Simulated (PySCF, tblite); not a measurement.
# C5H8O2Si: a rotation path, then NMR shifts on frames

How do NMR shifts of C5H8O2Si (`CC#CCC(=O)O[SiH3]`) change as the atoms move?

Programs: tblite 0.8.0 and PySCF 2.14.0, with density-fitted response routines of our own. Each step states its level of theory. These are calculated values for one molecule in the gas phase, unless marked as measured. Atoms count from 0, in the outputs and in this text.

## 1. The starting structure

16 atoms, charge 0, multiplicity 1; geometry from: GFN2-xTB.

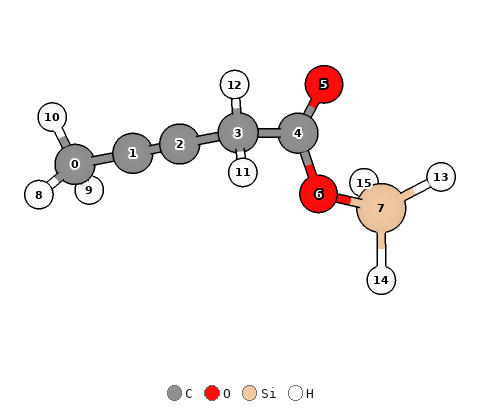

The starting geometry (carbon grey, oxygen red, silicon light orange, hydrogen white), atoms numbered.

## 2. The rotation path with GFN2-xTB

The job: settings as JSON, then the geometry in Å.

```
{"job": {"kind": "neb", "xc": "GFN2-xTB", "basis": "xTB", "atoms": [2, 3, 4, 6], "turn": 120}, "charge": 0, "multiplicity": 1}
C      3.258972     0.792528     0.322292
C      2.091926    -0.058556     0.247875
C      1.144414    -0.790681     0.199173
C     -0.032255    -1.639419     0.116549
C     -1.139155    -0.823286    -0.520468
O     -1.432486    -0.863582    -1.684476
O     -1.749793    -0.026527     0.342195
Si    -2.955928     1.022757    -0.117357
H      3.812590     0.587975     1.238330
H      2.955929     1.839094     0.318801
H      3.908224     0.608938    -0.533274
H     -0.334947    -1.948983     1.119484
H      0.179446    -2.511687    -0.505599
H     -4.061641     0.260798    -0.686286
H     -3.238702     1.574735     1.199765
H     -2.414191     1.984839    -1.068414
```

Method: GFN2-xTB climbing-image nudged elastic band, gas phase.

Command:

```sh
$ OMP_NUM_THREADS=1 python probes_run.py task.json out
```

This one command runs all jobs of the session in turn.

The program printed:

```text
image   E - E0 / eV
  0       0.0000
  1       0.0008
  2       0.0063
  3       0.0140
  4       0.0219
  5       0.0265
  6       0.0245
  7       0.0173
  8       0.0068
```

The final band, with the dihedral C2–C3–C4–O6:

```
image  dihedral (°)  energy (eV)  energy (kcal/mol)
    0           -81        0.000                0.0
    1           -65        0.001                0.0
    2           -50        0.006                0.1
    3           -34        0.014                0.3
    4           -19        0.022                0.5
    5            -3        0.026                0.6
    6            13        0.024                0.6
    7            29        0.017                0.4
    8            42        0.007                0.2
```

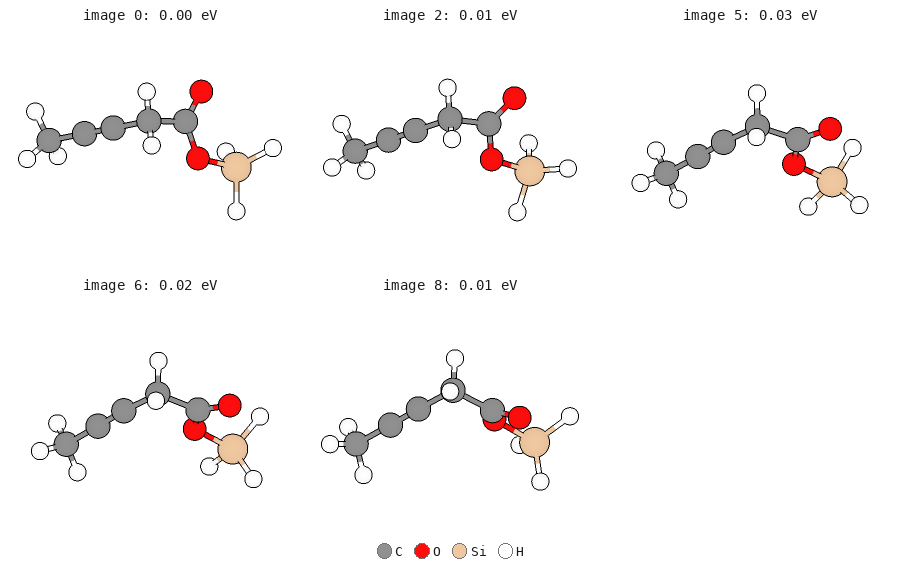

Images along the band.

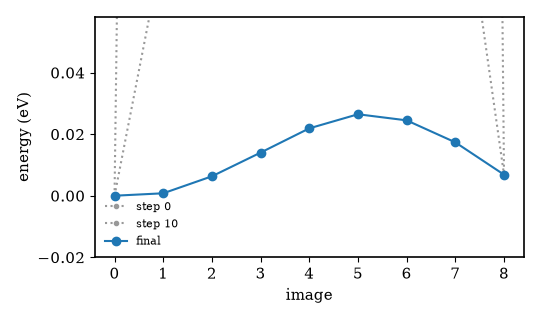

Energy along the band, early and final.

## 3. Nuclear shieldings: image 0, PBE0/pcSseg-1

The job: settings as JSON, then the geometry in Å.

```
{"job": {"kind": "nmr", "xc": "PBE0", "basis": "pcSseg-1", "pop": false}, "charge": 0, "multiplicity": 1}
C      3.259000     0.792500     0.322300
C      2.091900    -0.058600     0.247900
C      1.144400    -0.790700     0.199200
C     -0.032300    -1.639400     0.116500
C     -1.139200    -0.823300    -0.520500
O     -1.432500    -0.863600    -1.684500
O     -1.749800    -0.026500     0.342200
Si    -2.955900     1.022800    -0.117400
H      3.812600     0.588000     1.238300
H      2.955900     1.839100     0.318800
H      3.908200     0.608900    -0.533300
H     -0.334900    -1.949000     1.119500
H      0.179400    -2.511700    -0.505600
H     -4.061600     0.260800    -0.686300
H     -3.238700     1.574700     1.199800
H     -2.414200     1.984800    -1.068400
```

Method: GIAO PBE0/pcSseg-1 NMR shielding, non-relativistic, gas phase.

The program printed:

```text
coarse grid: 14192 points
cycle   1  E = -634.4520074736  dE =  1.262e+00  |g| = 9.651e-01  |ddm| = 4.064e+00
cycle   2  E = -634.1434278507  dE =  3.086e-01  |g| = 1.624e+00  |ddm| = 1.716e+00
cycle   3  E = -634.6121064178  dE = -4.687e-01  |g| = 2.825e-01  |ddm| = 1.154e+00
cycle   4  E = -634.6263882794  dE = -1.428e-02  |g| = 9.554e-02  |ddm| = 2.601e-01
cycle   5  E = -634.6278858120  dE = -1.498e-03  |g| = 2.659e-02  |ddm| = 6.912e-02
cycle   6  E = -634.6280302779  dE = -1.445e-04  |g| = 1.070e-02  |ddm| = 2.979e-02
cycle   7  E = -634.6280546349  dE = -2.436e-05  |g| = 3.734e-03  |ddm| = 9.162e-03
cycle   8  E = -634.6280577279  dE = -3.093e-06  |g| = 4.358e-04  |ddm| = 3.198e-03
final grid: 133360 points
cycle   9  E = -634.6967414109  dE = -1.708e-05  |g| = 1.188e-02  |ddm| = 4.447e-02
cycle  10  E = -634.6967038878  dE =  3.752e-05  |g| = 1.879e-02  |ddm| = 2.012e-02
cycle  11  E = -634.6967662116  dE = -6.232e-05  |g| = 2.665e-03  |ddm| = 1.209e-02
cycle  12  E = -634.6967675618  dE = -1.350e-06  |g| = 4.733e-04  |ddm| = 1.865e-03
cycle  13  E = -634.6967676034  dE = -4.164e-08  |g| = 1.131e-04  |ddm| = 4.062e-04
cycle  14  E = -634.6967676053  dE = -1.818e-09  |g| = 7.289e-05  |ddm| = 1.210e-04
cycle  15  E = -634.6967676065  dE = -1.200e-09  |g| = 1.259e-05  |ddm| = 5.681e-05
cycle  16  E = -634.6967676065  dE = -3.206e-11  |g| = 2.256e-06  |ddm| = 1.151e-05
converged SCF energy = -634.6967676065

GIAO shielding tensors (ppm)
atom      isotropic    diamagn.    paramagn.     s11        s22        s33       span
  0 C      182.167     253.296     -71.129    174.739    175.012    196.748     22.008
  1 C      100.203     266.042    -165.839     16.266     18.967    265.376    249.110
  2 C      108.519     264.584    -156.064     24.249     26.673    274.636    250.387
  3 C      156.576     252.599     -96.022    142.212    149.455    178.062     35.849
  4 C       12.223     252.975    -240.753    -88.465     49.826     75.307    163.772
  5 O     -122.401     402.458    -524.859   -368.816   -256.020    257.634    626.449
  6 O      148.965     401.689    -252.725      7.661    212.689    226.544    218.884
  7 Si     388.004     880.717    -492.713    356.095    362.799    445.119     89.024
  8 H       29.690      27.203       2.487     24.586     27.774     36.710     12.124
  9 H       29.734      31.747      -2.013     24.439     28.466     36.298     11.859
 10 H       29.672      27.696       1.976     24.489     27.865     36.663     12.174
 11 H       28.379      30.092      -1.713     25.288     27.175     32.674      7.386
 12 H       28.550      29.219      -0.669     24.508     27.388     33.754      9.246
 13 H       26.795      28.668      -1.873     23.563     25.097     31.727      8.164
 14 H       27.176      29.933      -2.757     23.697     26.041     31.789      8.093
 15 H       26.804      30.479      -3.675     23.506     25.539     31.368      7.862
```

Run time: 21 s. Hardware: 1 thread of Arm Neoverse V2, shared host; peak memory 0.83 GiB.

The references, computed at this level on geometries of the same kind, shield at (ppm): 1H TMS 31.72, 13C TMS 186.9, 29Si TMS 349.2, 17O H2O 336.1. Their shielding less the atom's gives the shift. The references are single molecules in the gas phase, so shifts against H2O, NH3, PH3, H3PO4 or CFCl3 are not on the usual liquid scales and can be off by tens of ppm. Each atom is listed at this fixed geometry, with no averaging over motion; a spectrum would average atoms that exchange fast.

```csv
atoms,environment,σ (ppm),δ (ppm)
C4,carbonyl carbon,12.2,174.7
C1,alkyne carbon,100.2,86.7
C2,alkyne carbon,108.5,78.4
C3,sp3 CH2 α to a carbonyl,156.6,30.3
C0,propargylic methyl carbon,182.2,4.8
H13,hydrogen on a silicon bonded to O,26.80,4.92
H15,hydrogen on a silicon bonded to O,26.80,4.91
H14,hydrogen on a silicon bonded to O,27.18,4.54
H11,hydrogen on an sp3 CH2 α to a carbonyl,28.38,3.34
H12,hydrogen on an sp3 CH2 α to a carbonyl,28.55,3.17
H10,hydrogen on a propargylic methyl carbon,29.67,2.04
H8,hydrogen on a propargylic methyl carbon,29.69,2.03
H9,hydrogen on a propargylic methyl carbon,29.73,1.98
O5,carbonyl oxygen,-122.4,458.5
O6,"oxygen bonded to C, Si",149.0,187.1
Si7,"silicon bonded to O, 3 H",388.0,-38.8
```

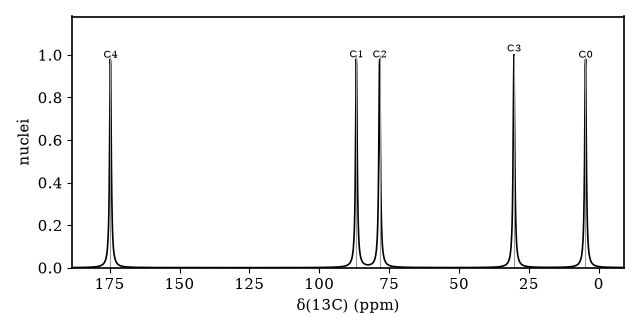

13C lines at the computed shifts, without couplings. Lines are broadened to a width of 0.68 ppm (Lorentzian).

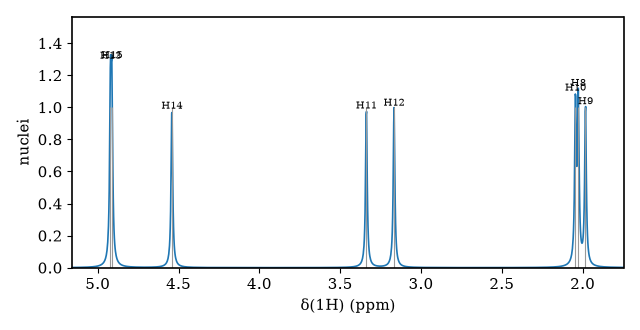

1H lines at the computed shifts, without couplings. Lines are broadened to a width of 0.01 ppm (Lorentzian).

## 4. Nuclear shieldings: image 2, PBE0/pcSseg-1

The job: settings as JSON, then the geometry in Å.

```
{"job": {"kind": "nmr", "xc": "PBE0", "basis": "pcSseg-1", "pop": false}, "charge": 0, "multiplicity": 1}
C      3.059900     0.901500     0.462500
C      1.982800    -0.048500     0.295800
C      1.110400    -0.857700     0.155600
C     -0.001200    -1.766400    -0.048900
C     -1.213900    -0.989700    -0.523900
O     -1.877100    -1.288900    -1.480200
O     -1.478600     0.065500     0.227300
Si    -2.695500     1.135300    -0.139900
H      3.657400     0.641000     1.335300
H      2.653800     1.904300     0.596900
H      3.700700     0.891900    -0.418800
H     -0.256600    -2.258900     0.894600
H      0.244800    -2.526600    -0.793600
H     -3.969800     0.427700    -0.148300
H     -2.525300     2.023800     0.999700
H     -2.399400     1.754900    -1.425500
```

With the program's defaults for keys left out, this is: GIAO PBE0/pcSseg-1 NMR shielding, non-relativistic, gas phase.

The program printed:

```text
coarse grid: 14192 points
cycle   1  E = -634.4522934300  dE =  1.269e+00  |g| = 9.663e-01  |ddm| = 4.051e+00
cycle   2  E = -634.1516603554  dE =  3.006e-01  |g| = 1.613e+00  |ddm| = 1.897e+00
cycle   3  E = -634.6135686023  dE = -4.619e-01  |g| = 2.774e-01  |ddm| = 1.269e+00
cycle   4  E = -634.6273084916  dE = -1.374e-02  |g| = 9.663e-02  |ddm| = 2.677e-01
cycle   5  E = -634.6288466419  dE = -1.538e-03  |g| = 2.700e-02  |ddm| = 7.170e-02
cycle   6  E = -634.6289945385  dE = -1.479e-04  |g| = 1.101e-02  |ddm| = 3.083e-02
cycle   7  E = -634.6290206039  dE = -2.607e-05  |g| = 3.616e-03  |ddm| = 9.429e-03
cycle   8  E = -634.6290234912  dE = -2.887e-06  |g| = 4.150e-04  |ddm| = 3.090e-03
final grid: 133360 points
cycle   9  E = -634.6967754891  dE = -1.942e-05  |g| = 1.166e-02  |ddm| = 3.710e-02
cycle  10  E = -634.6967397904  dE =  3.570e-05  |g| = 1.836e-02  |ddm| = 2.065e-02
cycle  11  E = -634.6967994605  dE = -5.967e-05  |g| = 2.673e-03  |ddm| = 1.268e-02
cycle  12  E = -634.6968008046  dE = -1.344e-06  |g| = 4.836e-04  |ddm| = 1.900e-03
cycle  13  E = -634.6968008483  dE = -4.370e-08  |g| = 1.181e-04  |ddm| = 4.432e-04
cycle  14  E = -634.6968008503  dE = -2.003e-09  |g| = 7.536e-05  |ddm| = 1.288e-04
cycle  15  E = -634.6968008516  dE = -1.281e-09  |g| = 1.311e-05  |ddm| = 5.952e-05
cycle  16  E = -634.6968008516  dE = -3.934e-11  |g| = 2.329e-06  |ddm| = 1.227e-05
converged SCF energy = -634.6968008516

GIAO shielding tensors (ppm)
atom      isotropic    diamagn.    paramagn.     s11        s22        s33       span
  0 C      182.132     253.171     -71.039    174.643    175.138    196.614     21.971
  1 C      100.040     266.525    -166.485     16.675     18.875    264.568    247.893
  2 C      108.311     265.676    -157.365     19.984     29.878    275.071    255.087
  3 C      156.534     253.309     -96.774    136.841    154.249    178.513     41.672
  4 C       10.913     251.178    -240.266    -87.619     45.505     74.852    162.472
  5 O     -128.767     401.157    -529.925   -386.707   -255.572    255.978    642.685
  6 O      149.763     403.015    -253.252      2.573    209.549    237.168    234.595
  7 Si     388.221     881.046    -492.825    358.024    361.611    445.029     87.005
  8 H       29.694      27.041       2.653     24.592     27.709     36.781     12.189
  9 H       29.688      31.942      -2.254     24.346     28.564     36.154     11.809
 10 H       29.687      28.014       1.673     24.545     27.849     36.666     12.122
 11 H       28.367      29.178      -0.811     25.049     27.048     33.004      7.955
 12 H       28.564      29.384      -0.820     23.801     27.985     33.907     10.107
 13 H       26.740      28.928      -2.188     23.470     25.007     31.741      8.271
 14 H       27.138      30.572      -3.433     23.578     26.215     31.622      8.045
 15 H       26.796      30.409      -3.612     23.538     25.356     31.495      7.958
```

It took 21 s on 1 thread of Arm Neoverse V2, shared host; peak memory 0.84 GiB.

In short: δ C4 176.0, C1 86.9, C2 78.6, C3 30.4, H13 4.98, H15 4.92 ppm.

[end of part 1 of 2]
